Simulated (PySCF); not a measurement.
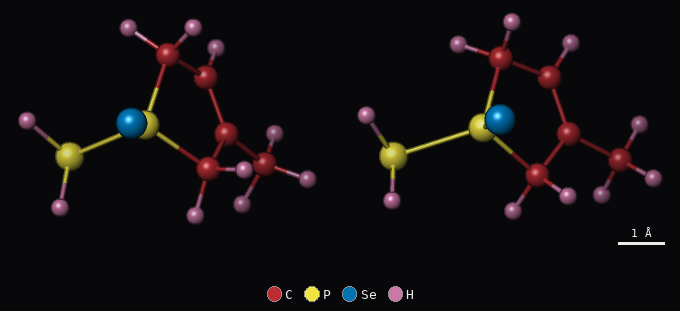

Two geometries of C5H10P2Se, drawn at one scale. One is the start of a relaxation, the other its converged end. A ball-and-stick model, seen at a tilt.

Method: PBE0-D3(BJ)/def2-SVP geometry optimisation, gas phase (PySCF 2.14.0, density-fitted response routines). 

### Which one is relaxed?

The left one is the relaxed one. The start comes from GFN2-xTB. Its atoms were then displaced at random by about 0.01 Å. The energy falls by 24.1 kJ/mol in 15 geometry steps. The largest move after the best rigid fit is that of an H atom, 0.84 Å. By element the largest moves are H 0.84 Å, Se 0.65 Å, P 0.62 Å, C 0.46 Å. Among the contacts that change: H–P 1.382 → 1.428 Å, C–C 1.453 → 1.499 Å, P–P 2.189 → 2.229 Å, C–C 1.524 → 1.491 Å. Among the angles between lasting bonds that change: P–P–C 105.8° → 100.8°, C–P–Se 114.7° → 119.1°, C–P–P 105.4° → 101.5°. Among other motions, torsion angles change about C–P by about 30°, C–P by about 30°, C–C by about 25°. The run took 9.9 min on 1 thread of Arm Neoverse N1 (shared host).
